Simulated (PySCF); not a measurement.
# Atomic calculation for Mn

System: Mn, configuration 1s2 2s2 2p6 3s2 3p6 3d5 4s2, multiplicity 6.
Method: unrestricted MN15, cc-pVDZ, spin-free X2C-1e, Gaussian nucleus (PySCF).

Input:
```python
from pyscf import gto, scf, dft, mp, cc
import basis_set_exchange as bse
mol = gto.M(atom="Mn 0 0 0", charge=0, spin=5, symmetry="D2h",
            basis=gto.basis.parse(bse.get_basis("cc-pVDZ", elements=["Mn"], fmt="nwchem", header=False)),
            nucmod="G")
mf = dft.UKS(mol, xc="MN15").sfx2c1e()
mf.irrep_nelec = {'Ag': (6, 4), 'B1g': (1, 0), 'B2g': (1, 0), 'B3g': (1, 0), 'B1u': (2, 2), 'B2u': (2, 2), 'B3u': (2, 2)}
mf.kernel()
```

The script is an equivalent of what the driver set up; the driver started from orbitals of its own, so the log can be shorter than this script's would be, and it computed the properties (radii, ⟨L²⟩, response) afterwards. It held the occupations shell by shell, which the script's counts by irreducible representation don't always enforce.

The run was one of a batch that the task file lists, launched with:
```bash
OMP_NUM_THREADS=1 python <driver script> TASK.json OUT
```

Log (extracts):
```
damping factor = 0
level_shift factor = 0
DIIS = <class 'pyscf.scf.diis.CDIIS'>
diis_start_cycle = 1
diis_space = 10
diis_damp = 0
SCF conv_tol = 1e-09
SCF conv_tol_grad = None
number electrons alpha = 15  beta = 10
XC functionals = MN15
    H. S. Yu, X. He, S. L. Li, and D. G. Truhlar.,  Chem. Sci. 7, 5032-5051 (2016)
    H. S. Yu, X. He, S. L. Li, and D. G. Truhlar.,  Chem. Sci. 7, 5032-5051 (2016)
cycle= 1 E= -1157.30686603354  delta_E= -0.0126  |g|= 0.0521  |ddm|= 0.885
cycle= 2 E= -1157.30697351171  delta_E= -0.000107  |g|= 0.0468  |ddm|= 0.478
cycle= 3 E= -1157.30769599323  delta_E= -0.000722  |g|= 0.00319  |ddm|= 0.186
cycle= 4 E= -1157.30770032002  delta_E= -4.33e-06  |g|= 0.000186  |ddm|= 0.0152
cycle= 5 E= -1157.3077003905  delta_E= -7.05e-08  |g|= 3.11e-05  |ddm|= 0.0031
cycle= 6 E= -1157.30770039342  delta_E= -2.92e-09  |g|= 4.79e-06  |ddm|= 0.000858
cycle= 7 E= -1157.30770039344  delta_E= -2.68e-11  |g|= 4.08e-07  |ddm|= 7.6e-05
converged SCF energy = -1157.30770039344  <S^2> = 8.7519276  2S+1 = 6.0006425
```

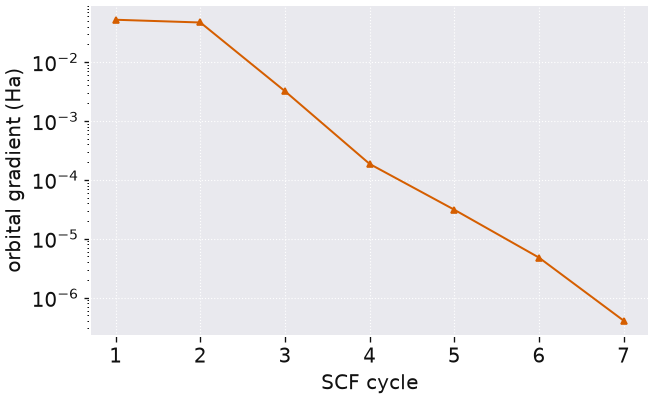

Convergence: orbital gradient against the SCF cycle. The residual falls at every step. It goes from 0.052 to 4.1×10⁻⁷ in 7 steps.

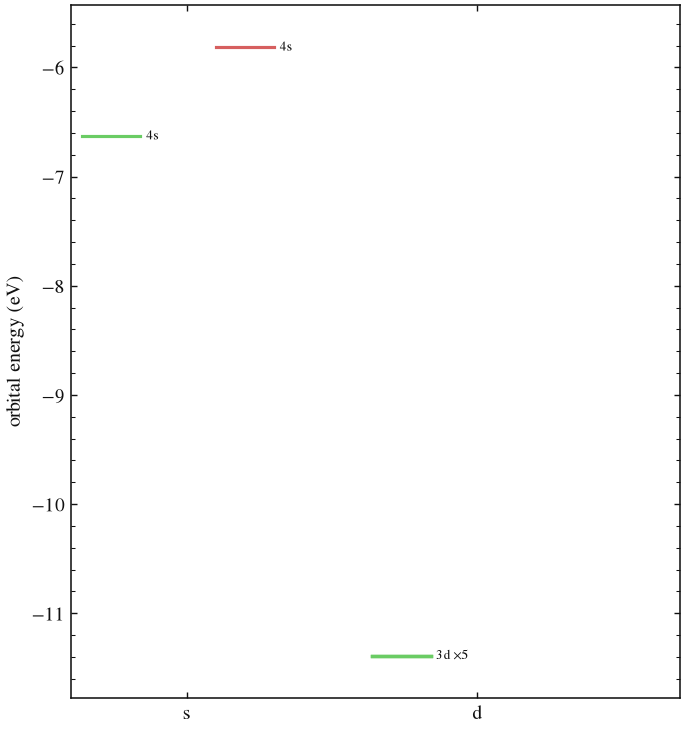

Orbital energies of the mean field, from the top down to −11.4 eV, by angular momentum, α spin at the left of each column and β at the right; ×n counts the orbitals under one label. The highest filled orbital is 4s β at −5.82 eV, the lowest empty one d β at −0.904 eV.

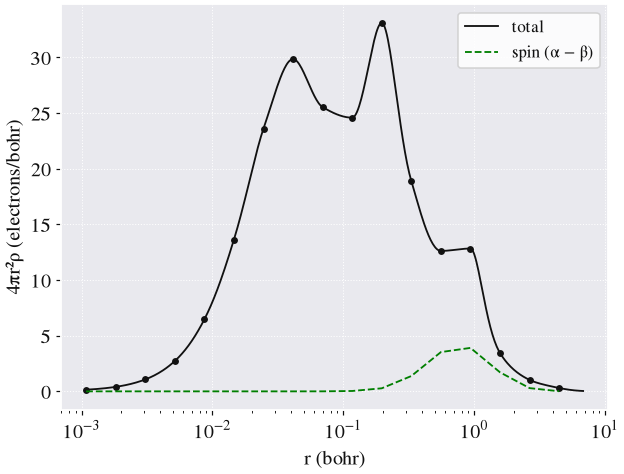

Spherically averaged radial density 4πr²ρ of the mean field and its spin part; markers are the stored points, which are sparse, and the line is a monotone interpolation between them. The largest stored value is 33.1 electrons/bohr at r = 0.20 bohr. Root-mean-square radii of the shells: 2p 0.274, 2s 0.306, 3s 0.929, 3p 0.992, 3d 1.34, 4s 3.48 bohr.

Outcome:

- outcome: converged
- total energy: −1157.3077 hartree
- ⟨S²⟩: 8.752
- SCF iterations: 7
- hardware: 1 thread of Intel Xeon, 7 GiB of memory available, shared host
- wall time: 2.4 s

What is odd here:

This input holds a deliberate oddity: basis contracted for another Hamiltonian. The program ran to the end. Its numbers are those of this setting; this run alone doesn't show how far the oddity moves them.
